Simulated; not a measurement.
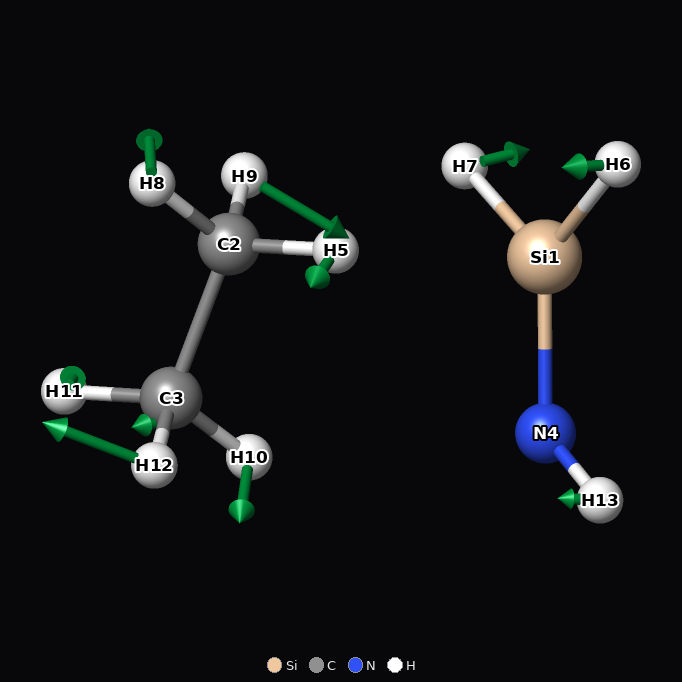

The arrows show one normal mode. Harmonic vibrations computed with RKS PBE0-D4/def2-TZVP at a stationary point of the same level.

Estimate its harmonic wavenumber.

Answer. 86 cm⁻¹; it is mode 4 of 33 counted from the lowest.

Run time: the PBE0-D4/def2-TZVP vibrational analysis behind this (13 atoms in its input) needed 2 min of wall time on 4 threads of Arm Neoverse V2. The host was shared, so the time is rough. The program was a development build.
